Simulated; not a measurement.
# Layer-resolved density of states of La/W(100)

The density of states of La/W(100), projected onto the atoms of each layer (PBE, 6 × 6 k-points in the plane). Symbols along the top name the layers, the dashed line is the Fermi level. The brightest or darkest 1 % of values share one colour.

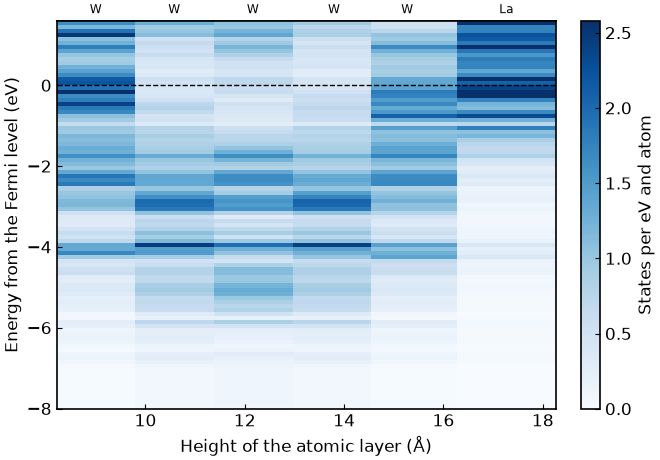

Within 1 eV of the Fermi level the La layer at 17.3 Å (one atom a cell, where full layers have four) has the most states, 1.90 per eV and atom, and the W layers at 10.6 and 13.8 Å the fewest, 0.49. There is one La atom to 39.9 Å² of surface. La sits on the upper face alone, in hollows; whether it would rather sit elsewhere isn't told here. The lower face is bare. Only some of the empty bands were computed, so the map stops below the last of them and may lack states near its top. Spin–orbit coupling is left out.

Cost of the run (relaxation of atoms and DOS, PBE, LaW20, 21 atoms, k-mesh 6×6×1, cutoff 420 eV): 5.3 min of wall time on 4 threads of Intel Xeon 6975P-C (Granite Rapids), shared host.
